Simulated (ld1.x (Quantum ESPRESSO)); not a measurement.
# Zinc: generating and testing a PAW potential, part 2 of 2

Aim: build the potential from the settings below, then test how well it stands in for the atom: other configurations, scattering, ghost states and the plane-wave cutoff that it needs.

ld1.x (Quantum ESPRESSO) 7.5; PBE, scalar-relativistic. Earlier steps stand in the parts before.

## 3. Transferability test

Zn.test.in

```
 &input
   title='Zn', zed=30., rel=1, dft='PBE', iswitch=2,
   config='[Ar] 3d10 4s2 4p0'
 /
 &test
   file_pseudo='Zn.UPF', nconf=8,
   configts(1)='3d10 4s2 4p0',
   configts(2)='3d10 4s1 4p0',
   configts(3)='3d10 4s0 4p0',
   configts(4)='3d9 4s0 4p0',
   configts(5)='3d9 4s2 4p1',
   configts(6)='3d10 4s1 4p1',
   configts(7)='3d10 4s0 4p1',
   configts(8)='3d10 4s1.5 4p0'
 /
```

The run is started by

```
ld1.x < Zn.test.in > Zn.test.out
```

Zn.test.out, the pseudopotential blocks, each with the warnings that came before it:

```text
     ---------------------- Testing the pseudopotential ----------------------

     Zn
     scalar relativistic calculation

     atomic number is 30.00   valence charge is 12.00
     dft =SLA  PW   PBX  PBC   lsd =0 sic =0 latt =0  beta=0.20 tr2=1.0E-14
     mesh =1201 r(mesh) =  99.36527 xmin = -7.00 dx = 0.01250

     n l     nl             e AE (Ry)        e PS (Ry)    De AE-PS (Ry)
     3 2     3D   1(10.00)       -0.74529       -0.74529        0.00001
     1 0     4S   1( 2.00)       -0.43941       -0.43941        0.00000
     2 1     4P   1( 0.00)       -0.08200       -0.08200        0.00000

     eps = 1.2E-15  iter =  6

     Etot =   -3592.040867 Ry,   -1796.020433 Ha,  -48872.205716 eV
     Etotps =  -243.755177 Ry,    -121.877588 Ha,   -3316.458133 eV

     Ekin =     226.464614 Ry,     113.232307 Ha,    3081.208039 eV
     Encl =    -450.136676 Ry,    -225.068338 Ha,   -6124.421477 eV
     Ehrt =     122.943059 Ry,      61.471529 Ha,    1672.725526 eV
     Ecxc =    -143.026173 Ry,     -71.513087 Ha,   -1945.970221 eV

     ---------------------- End of pseudopotential test ----------------------

     ---------------------- Testing the pseudopotential ----------------------

     Zn
     scalar relativistic calculation

     atomic number is 30.00   valence charge is 12.00
     dft =SLA  PW   PBX  PBC   lsd =0 sic =0 latt =0  beta=0.20 tr2=1.0E-14
     mesh =1201 r(mesh) =  99.36527 xmin = -7.00 dx = 0.01250

     n l     nl             e AE (Ry)        e PS (Ry)    De AE-PS (Ry)
     3 2     3D   1(10.00)       -1.45234       -1.45124       -0.00110
     1 0     4S   1( 1.00)       -1.02881       -1.02817       -0.00064
     2 1     4P   1( 0.00)       -0.57164       -0.57038       -0.00126

     eps = 4.7E-15  iter = 18

     Etot =   -3591.314101 Ry,   -1795.657050 Ha,  -48862.317563 eV
     Etotps =  -243.028543 Ry,    -121.514272 Ha,   -3306.571778 eV
     dEtot_ae =       0.726766 Ry
     dEtot_ps =       0.726634 Ry,   Delta E=       0.000132 Ry

     Ekin =     226.009666 Ry,     113.004833 Ha,    3075.018165 eV
     Encl =    -441.291124 Ry,    -220.645562 Ha,   -6004.071613 eV
     Ehrt =     114.869604 Ry,      57.434802 Ha,    1562.880583 eV
     Ecxc =    -142.616690 Ry,     -71.308345 Ha,   -1940.398912 eV

     ---------------------- End of pseudopotential test ----------------------

     Warning: n=1, l=0 expected 0 nodes, found 1
     ---------------------- Testing the pseudopotential ----------------------

     Zn
     scalar relativistic calculation

     atomic number is 30.00   valence charge is 12.00
     dft =SLA  PW   PBX  PBC   lsd =0 sic =0 latt =0  beta=0.20 tr2=1.0E-14
     mesh =1201 r(mesh) =  99.36527 xmin = -7.00 dx = 0.01250

     n l     nl             e AE (Ry)        e PS (Ry)    De AE-PS (Ry)
     3 2     3D   1(10.00)       -2.26787       -2.26757       -0.00030
     1 0     4S   1( 0.00)       -1.69262       -1.69262        0.00000
     2 1     4P   1( 0.00)       -1.15083       -1.14887       -0.00196

     eps = 5.2E-16  iter =  9

     Etot =   -3589.958585 Ry,   -1794.979293 Ha,  -48843.874834 eV
     Etotps =  -241.673823 Ry,    -120.836911 Ha,   -3288.139871 eV
     dEtot_ae =       2.082281 Ry
     dEtot_ps =       2.081354 Ry,   Delta E=       0.000928 Ry

     Ekin =     224.775742 Ry,     112.387871 Ha,    3058.229761 eV
     Encl =    -430.525851 Ry,    -215.262926 Ha,   -5857.602615 eV
     Ehrt =     106.246255 Ry,      53.123128 Ha,    1445.553944 eV
     Ecxc =    -142.169968 Ry,     -71.084984 Ha,   -1934.320960 eV

     ---------------------- End of pseudopotential test ----------------------

     Warning: n=3, l=2 expected 0 nodes, found 1
     ---------------------- Testing the pseudopotential ----------------------

     Zn
     scalar relativistic calculation

     atomic number is 30.00   valence charge is 12.00
     dft =SLA  PW   PBX  PBC   lsd =0 sic =0 latt =0  beta=0.20 tr2=1.0E-14
     mesh =1201 r(mesh) =  99.36527 xmin = -7.00 dx = 0.01250

     n l     nl             e AE (Ry)        e PS (Ry)    De AE-PS (Ry)
     3 2     3D   1( 9.00)       -3.72772       -3.76432        0.03661  !
     1 0     4S   1( 0.00)       -2.61361       -2.61028       -0.00333
     2 1     4P   1( 0.00)       -1.95828       -1.99943        0.04115  !

     eps = 8.7E-15  iter = 10

     Etot =   -3586.979404 Ry,   -1793.489702 Ha,  -48803.341013 eV
     Etotps =  -238.678793 Ry,    -119.339397 Ha,   -3247.390415 eV
     dEtot_ae =       5.061462 Ry
     dEtot_ps =       5.076384 Ry,   Delta E=      -0.014921 Ry

     Ekin =     218.476174 Ry,     109.238087 Ha,    2972.519774 eV
     Encl =    -408.281971 Ry,    -204.140986 Ha,   -5554.959210 eV
     Ehrt =      91.771476 Ry,      45.885738 Ha,    1248.614542 eV
     Ecxc =    -140.644472 Ry,     -70.322236 Ha,   -1913.565522 eV

     ---------------------- End of pseudopotential test ----------------------

     ---------------------- Testing the pseudopotential ----------------------

     Zn
     scalar relativistic calculation

     atomic number is 30.00   valence charge is 12.00
     dft =SLA  PW   PBX  PBC   lsd =0 sic =0 latt =0  beta=0.20 tr2=1.0E-14
     mesh =1201 r(mesh) =  99.36527 xmin = -7.00 dx = 0.01250

     n l     nl             e AE (Ry)        e PS (Ry)    De AE-PS (Ry)
     3 2     3D   1( 9.00)       -1.33743       -1.35162        0.01420  !
     1 0     4S   1( 2.00)       -0.63629       -0.63494       -0.00135
     2 1     4P   1( 1.00)       -0.19071       -0.19266        0.00195

     eps = 2.0E-15  iter = 25

     Etot =   -3591.140966 Ry,   -1795.570483 Ha,  -48859.961944 eV
     Etotps =  -242.848965 Ry,    -121.424482 Ha,   -3304.128493 eV
     dEtot_ae =       0.899901 Ry
     dEtot_ps =       0.906212 Ry,   Delta E=      -0.006311 Ry

     Ekin =     223.230408 Ry,     111.615204 Ha,    3037.204425 eV
     Encl =    -440.541243 Ry,    -220.270622 Ha,   -5993.868962 eV
     Ehrt =     116.610179 Ry,      58.305090 Ha,    1586.562315 eV
     Ecxc =    -142.148309 Ry,     -71.074155 Ha,   -1934.026270 eV

     ---------------------- End of pseudopotential test ----------------------

     ---------------------- Testing the pseudopotential ----------------------

     Zn
     scalar relativistic calculation

     atomic number is 30.00   valence charge is 12.00
     dft =SLA  PW   PBX  PBC   lsd =0 sic =0 latt =0  beta=0.20 tr2=1.0E-14
     mesh =1201 r(mesh) =  99.36527 xmin = -7.00 dx = 0.01250

     n l     nl             e AE (Ry)        e PS (Ry)    De AE-PS (Ry)
     3 2     3D   1(10.00)       -0.90727       -0.90611       -0.00115
     1 0     4S   1( 1.00)       -0.54398       -0.54417        0.00019
     2 1     4P   1( 1.00)       -0.15440       -0.15452        0.00013

     eps = 8.9E-15  iter = 12

     Etot =   -3591.667036 Ry,   -1795.833518 Ha,  -48867.119490 eV
     Etotps =  -243.381264 Ry,    -121.690632 Ha,   -3311.370790 eV
     dEtot_ae =       0.373831 Ry
     dEtot_ps =       0.373913 Ry,   Delta E=      -0.000082 Ry

     Ekin =     226.312681 Ry,     113.156340 Ha,    3079.140886 eV
     Encl =    -447.889601 Ry,    -223.944801 Ha,   -6093.848469 eV
     Ehrt =     121.092819 Ry,      60.546409 Ha,    1647.551733 eV
     Ecxc =    -142.897162 Ry,     -71.448581 Ha,   -1944.214941 eV

     ---------------------- End of pseudopotential test ----------------------

     ---------------------- Testing the pseudopotential ----------------------

     Zn
     scalar relativistic calculation

     atomic number is 30.00   valence charge is 12.00
     dft =SLA  PW   PBX  PBC   lsd =0 sic =0 latt =0  beta=0.20 tr2=1.0E-14
     mesh =1201 r(mesh) =  99.36527 xmin = -7.00 dx = 0.01250

     n l     nl             e AE (Ry)        e PS (Ry)    De AE-PS (Ry)
     3 2     3D   1(10.00)       -1.58374       -1.58096       -0.00278
     1 0     4S   1( 0.00)       -1.11084       -1.11052       -0.00033
     2 1     4P   1( 1.00)       -0.63824       -0.63781       -0.00043

     eps = 4.5E-15  iter = 12

     Etot =   -3590.849298 Ry,   -1795.424649 Ha,  -48855.993599 eV
     Etotps =  -242.563355 Ry,    -121.281678 Ha,   -3300.242577 eV
     dEtot_ae =       1.191569 Ry
     dEtot_ps =       1.191821 Ry,   Delta E=      -0.000253 Ry

     Ekin =     225.741996 Ry,     112.870998 Ha,    3071.376323 eV
     Encl =    -439.258797 Ry,    -219.629398 Ha,   -5976.420389 eV
     Ehrt =     113.459716 Ry,      56.729858 Ha,    1543.698080 eV
     Ecxc =    -142.506271 Ry,     -71.253136 Ha,   -1938.896592 eV

     ---------------------- End of pseudopotential test ----------------------

     ---------------------- Testing the pseudopotential ----------------------

     Zn
     scalar relativistic calculation

     atomic number is 30.00   valence charge is 12.00
     dft =SLA  PW   PBX  PBC   lsd =0 sic =0 latt =0  beta=0.20 tr2=1.0E-14
     mesh =1201 r(mesh) =  99.36527 xmin = -7.00 dx = 0.01250

     n l     nl             e AE (Ry)        e PS (Ry)    De AE-PS (Ry)
     3 2     3D   1(10.00)       -1.08333       -1.08284       -0.00050
     1 0     4S   1( 1.50)       -0.72323       -0.72308       -0.00016
     2 1     4P   1( 0.00)       -0.31180       -0.31143       -0.00037

     eps = 9.5E-15  iter = 13

     Etot =   -3591.751244 Ry,   -1795.875622 Ha,  -48868.265197 eV
     Etotps =  -243.465551 Ry,    -121.732775 Ha,   -3312.517567 eV
     dEtot_ae =       0.289623 Ry
     dEtot_ps =       0.289626 Ry,   Delta E=      -0.000003 Ry

     Ekin =     226.310559 Ry,     113.155280 Ha,    3079.112019 eV
     Encl =    -445.953164 Ry,    -222.976582 Ha,   -6067.501893 eV
     Ehrt =     119.004741 Ry,      59.502371 Ha,    1619.141992 eV
     Ecxc =    -142.827687 Ry,     -71.413844 Ha,   -1943.269685 eV

     ---------------------- End of pseudopotential test ----------------------
```

Energies count from the reference configuration 3d10 4s2 4p0; the error is all-electron less pseudo. A star marks tests that logged a warning. The frozen-core shift comes from a second all-electron run, not shown, with the core orbitals held at their reference shape; it is that run's ΔE less the relaxed one.

```tsv
valence configuration	charge	ΔE all-electron (eV)	error AE − PS (meV)	frozen-core shift (meV)
3d10 4s1 4p0	+1	9.888	+1.8	+2.5
3d10 4s0 4p0 *	+2	28.331	+13	+9.7
3d9 4s0 4p0 *	+3	68.865	-203	+161
3d9 4s2 4p1	0	12.244	-86	+119
3d10 4s1 4p1	0	5.086	-1.1	+1.1
3d10 4s0 4p1	+1	16.212	-3.4	+4.8
3d10 4s1.5 4p0	+0.5	3.941	0.0	+0.8
```

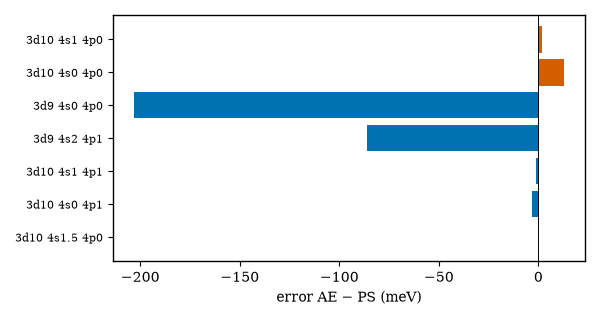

Error of the potential in each test configuration.

## 4. Does it scatter like the atom?

Taken from the files of the generation run. The phase is arctan(r·u′/u) with u = r·R, unwrapped, with energies in Ry. A pole is an energy at which the radial function vanishes at the test radius. The pseudo phase is shifted by a multiple of π to meet the all-electron one at the reference energy. Levels narrower than the energy grid can be missing from the poles. The last column is the largest difference on the grid between −1 and +1 Ry.

| channel | radius (bohr) | reference (Ry) | poles AE | poles PS | window around the reference with phases within 0.05 rad (Ry) | largest difference near zero (rad) |
| --- | --- | --- | --- | --- | --- | --- |
| s | 3.69 | -0.44 | -0.14, 3.12 | -0.14, 3.11, 4.32 | below 4.1 | 0.000 |
| p | 3.69 | -0.08 | 0.54, 3.89 | 0.54, 3.56 | below 1.7 | 0.001 |
| d | 3.69 | -0.75 | -0.73, 1.74 | -0.73, 1.74 | the whole range | 0.000 |

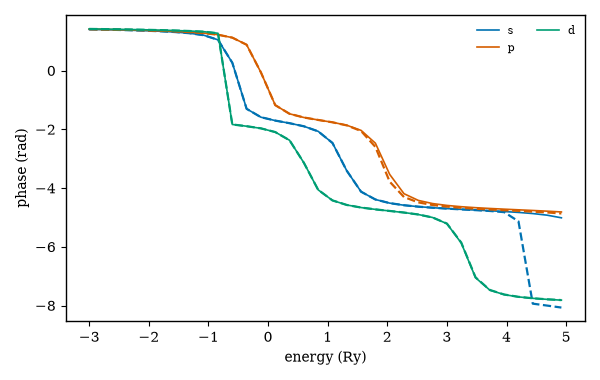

Phases by channel: all-electron solid, pseudo dashed.

## 5. Plane-wave convergence, by spherical Bessel functions

A separate test, outside the generator: the pseudo-atom's Hamiltonian at the reference potential is diagonalised in spherical Bessel functions j_l(qr) that vanish at 20 bohr, with q² up to the cutoff.

All-electron valence levels (Ry): 4s -0.4394, 4p -0.0820, 3d -0.7453. The lowest levels of each channel (Ry) by cutoff; the last column sums, over occupied levels, occupation times the distance from the level at 400 Ry. A positive value at high cutoff is not a bound level.

```tsv
cutoff (Ry)	s #1	p #1	d #1	f #1	Σ f·Δε (mRy)
8	-0.4303	-0.0820	0.0655	0.1145	8127.0
21	-0.4392	-0.0820	0.0652	0.1145	8105.4
50	-0.4394	-0.0820	-0.2677	0.1145	4776.3
90	-0.4394	-0.0820	-0.7340	0.1145	112.9
160	-0.4394	-0.0820	-0.7448	0.1145	5.3
180	-0.4394	-0.0820	-0.7451	0.1145	1.9
260	-0.4394	-0.0820	-0.7453	0.1145	0.5
350	-0.4394	-0.0820	-0.7453	0.1145	0.1
400	-0.4394	-0.0820	-0.7453	0.1145	0.0
```

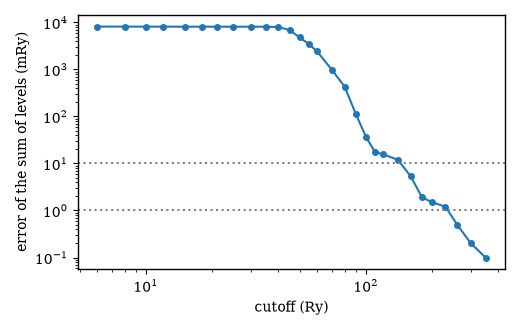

Occupation-weighted error of the valence levels against the cutoff; the dotted lines mark 10 and 1 mRy.

The sum stays within 10 mRy from 160 Ry and within 1 mRy from 260 Ry. The sum leaves out empty levels, which can need more. Ghost test: no level below the all-electron spectrum of its channel (s, p, d, f tested).

## 6. What came out

The summary covers parts 1 to 2.

| quantity | value |
| --- | --- |
| cutoffs for 10 and 1 mRy, occupied levels | 160 Ry and 260 Ry |
| bound ghosts | none found |
| largest test error (AE − PS) | -203 meV, for 3d9 4s0 4p0 (one of 2 tests with a warning) |
| largest phase difference near zero energy, channels read | 0.001 rad |
| lowest eigenvalue of the overlap (Bessel basis) | 0.480 (p) |

**Reading.** By total energies transferability is fair for so large an energy: the largest error is 203 meV on 68.9 eV, for 3d9 4s0 4p0. That test lies far up in energy; among those under 40 eV, nearer to bonding, the largest error is 86 meV. Freezing the core accounts for most of it. The potential is very hard: the looser tolerance needs 160 Ry. The slowest occupied level is 3d: taken alone it needs 160 Ry to come within 1 mRy, against 15 Ry for 4s. It is free of bound ghosts as far as tested. Near zero energy the phases of the channels with partial waves agree within 0.001 rad.

The calculation behind this took 3.4 s of wall time on one thread (processor not recorded).
